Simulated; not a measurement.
CH₃BBrClSi

Input

```
basis:
  gaussian:
    orbitals: def2-TZVPD
crystal:
  periodic: [false, false, false]
  atoms:
    - {symbol: C, position_ang: [0.125100, 0.184789, -0.128022]}
    - {symbol: B, position_ang: [-1.115866, -0.636446, 0.131677]}
    - {symbol: Br, position_ang: [3.597707, 0.373993, 0.298307]}
    - {symbol: Cl, position_ang: [-2.720466, -0.087300, -0.414115]}
    - {symbol: Si, position_ang: [1.578733, -0.510749, 0.474402]}
    - {symbol: H, position_ang: [-1.097495, -1.683206, 0.707183]}
    - {symbol: H, position_ang: [0.109530, 1.137255, -0.651610]}
    - {symbol: H, position_ang: [1.640586, -1.798498, 1.188369]}
hamiltonian:
  xc: {name: PBE0}
output:
  forces: true
  orbitals: {seedname: orbitals}
```

Command:

```sh
dft run input.yaml --threads 2 --pin off --max-ram 4350MiB --events-out events.jsonl --progress --plain --runs-dir runs
```

Geometry: B3LYP/6-31G*.

The calculation used an electronic-structure code, isolated molecule in a Gaussian basis; Kohn-Sham density functional theory, functional PBE0.

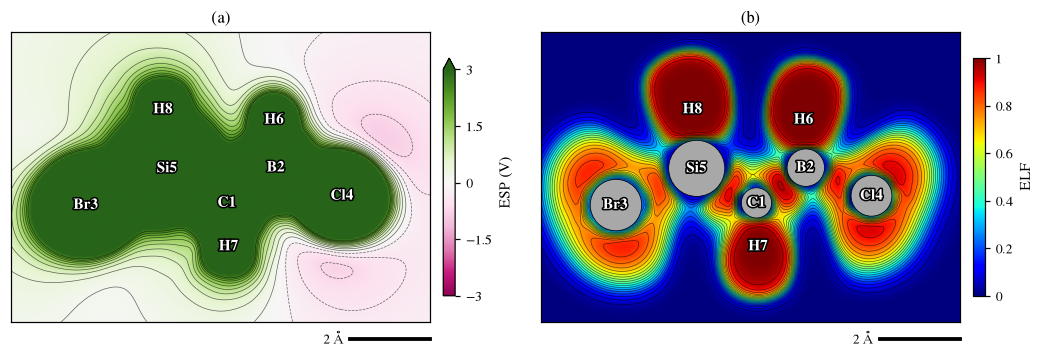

Figure 1. (a) molecular electrostatic potential; (b) electron localisation function on the molecular plane. Grey discs cover the atomic cores in the ELF map.

> What do the fields say about this system?

The plane passes through C, B, Br, Cl, Si and H nuclei. C–B (1.51 Å): the ELF peaks at about 0.95 between the atoms: localised, covalent bonding. C–Si (1.72 Å): the ELF peaks at about 0.90 between the atoms; a covalent bond. B–Cl (1.78 Å): the ELF peaks at about 0.90 between the atoms (a shared but strongly polarised pair). Si–Br (2.21 Å): the ELF peaks at about 0.85 between the atoms, as expected for a polar covalent bond. C–H (1.09 Å): the ELF climbs to about 1 towards the hydrogen, as it does in any bond to H (an ordinary covalent bond to hydrogen). The ELF also peaks beside Br3 and Cl4, away from the bonds: lone-pair regions. In this plane, outside the dense part of the molecule, the potential is most negative (−0.8 V) near Cl4.

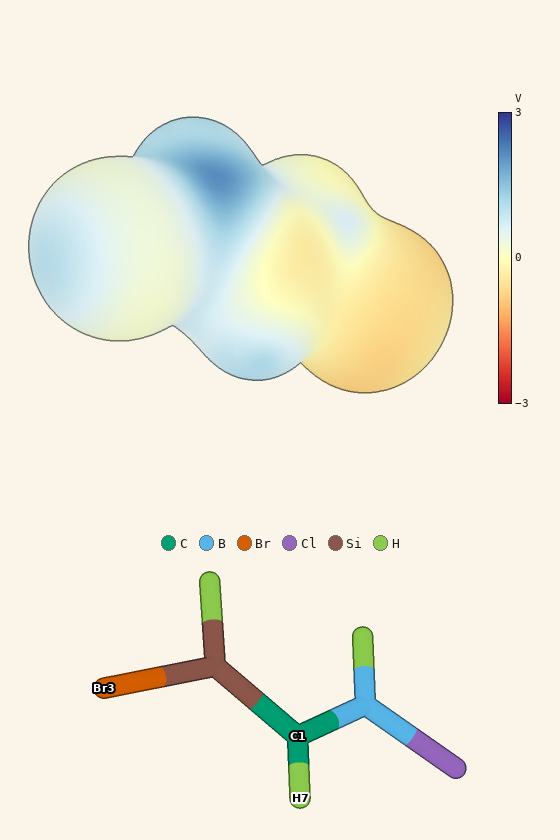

Figure 2. The electrostatic potential painted on the density surface at 0.002 e/bohr³, seen at a tilt; red is negative and blue positive. The bare structure is drawn below in the same view.

> Which sites attract a positive test charge, and which a negative one?

A positive charge is drawn to the negative regions and a negative charge to the positive ones. The most negative region (about −0.8 V) lies over Cl4, the most positive (about +2.1 V) over Si5. Br3 shows a σ-hole: about +1.0 V at the tip opposite its bond, against about +0.3 V on its flanks.

> What dipole moment does the calculation give?

Its dipole moment is 3.35 D.

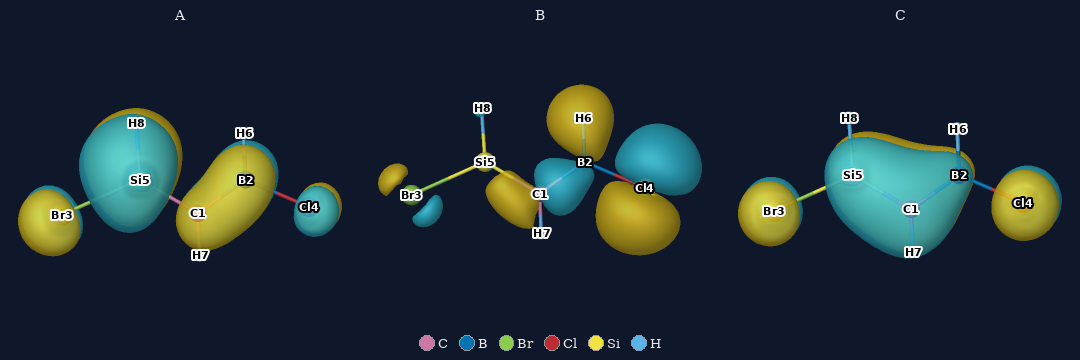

Figure 3. Three frontier orbitals at ±0.08 Å⁻³ᐟ² (yellow and cyan are the two phases), in no order.

> Which picture is the HOMO−1, the HOMO and the LUMO?

B is the HOMO−1 (−8.24 eV). By Hirshfeld shares it lies mainly on Cl4 (about 70 %), B2 (about 10 %), H6 (about 10 %) and C1 (about 10 %); it is symmetric in the molecular plane (an in-plane orbital: σ, lone-pair or in-plane π type); largely a lone pair of Cl4. C is the HOMO (−7.52 eV). By Hirshfeld shares it lies mainly on C1 (about 40 %), Si5 (about 25 %), Cl4 (about 10 %), B2 (about 10 %) and Br3 (about 10 %); it changes sign across the molecular plane (π type); π-bonding across C1–Si5; π-antibonding (a node) across B2–Cl4 and Br3–Si5. A is the LUMO (−2.45 eV). By Hirshfeld shares it lies mainly on Si5 (about 50 %), B2 (about 15 %), Br3 (about 10 %) and C1 (about 10 %); it changes sign across the molecular plane (π type); π-bonding across C1–B2.

> What is the HOMO–LUMO gap?

5.07 eV between the orbital energies.

Time and hardware: the run behind this (8 atoms in its input) took 13 s (wall time) on 2 threads of Arm Neoverse V2. The host was shared, and the program was a development build.
